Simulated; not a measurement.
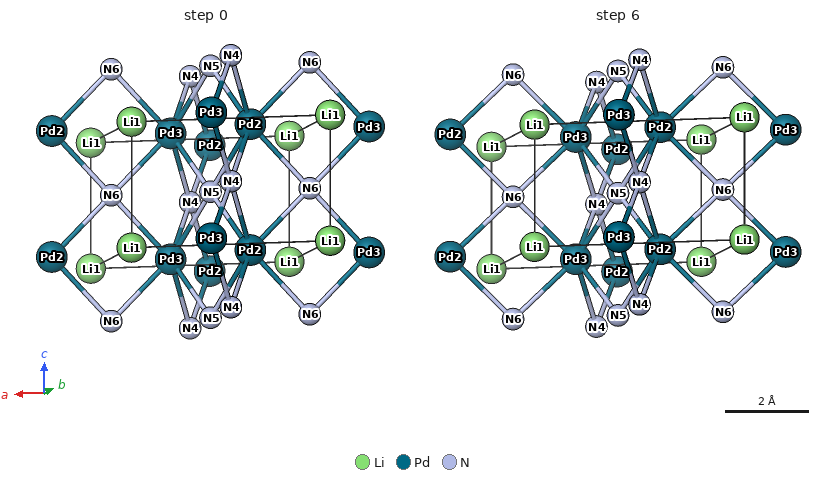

The structure of solid LiPd$_{2}$N$_{3}$ (a generated structure, set up in P6/mmm) (coarse preliminary run) before (left) and after (right) a relaxation, at one scale.

The picture is a ball-and-stick view of the cell of the calculation, seen from a free direction.

Computed with DFT PBE, scalar-relativistic, plane waves, PAW.

Input
```yaml
crystal:
  lattice:
    - [5.06170332, 0.0, 0.0]
    - [-2.53085166, 4.38356366, 0.0]
    - [0.0, 0.0, 3.05532586]
  atoms:
    - { symbol: Li, position: [0.0, 0.0, 0.0] }
    - { symbol: Pd, position: [0.33333333, 0.66666667, 0.0] }
    - { symbol: Pd, position: [0.66666667, 0.33333333, 0.0] }
    - { symbol: "N", position: [0.5, 0.0, 0.5] }
    - { symbol: "N", position: [0.5, 0.5, 0.5] }
    - { symbol: "N", position: [0.0, 0.5, 0.5] }
basis:
  ecutwfc: 420
kpoints:
  mp_grid: { grid: [6, 6, 6] }
hamiltonian:
  xc: pbe
scf:
  occupations: { method: gaussian, width: 0.1 }
  lower_state_search: "off"
output:
  forces: true
  stress: true
  eigenvalues: true
relax:
  adjacent_minimum: "off"
  f_tol: 0.04
  max_steps: 70
  cell: { stress_tol: 0.4 }
```

Launched with:
```bash
dft run input.yaml --threads 1 --pin off --max-ram 2560MiB --backend cpu --events-out ev --progress --plain --runs-dir out
```

What changed between the two?

No atom moves by more than 0.005 Å relative to the cell. The drawn cell changes as follows: a = b 5.062 → 5.351 Å (+5.7 %), c 3.055 → 2.966 Å (−2.9 %); the volume changes by +8.5 %. Among the contacts that change: Pd2–N4 2.114 → 2.141 Å. Bond angles that change, for instance: Pd2–N6–Pd3 87.5° → 92.3°, Pd2–N6–Pd2 92.5° → 87.7°, N4–Pd2–N4 92.5° → 87.7°. The space group stays P6/mmm (No. 191). After 4 accepted moves (6 points after the start) the energy has fallen by 0.236 eV per cell of the calculation. All forces vanish by symmetry, so only the cell relaxes. Pressure: 9.95 GPa at the start and 0.04 GPa at the end. At 2 points the geometry stayed and the basis and grid were re-selected for the new cell (energy shift of 27.1 meV per cell of the calculation at most each time).

Timing: the PBE cell relaxation behind this (6 atoms in its input) took 21 s on one thread of Intel Xeon Platinum 8223CL (Skylake/Cascade Lake), with a peak memory of 0.43 GiB. The host was shared, and the program was a development build.
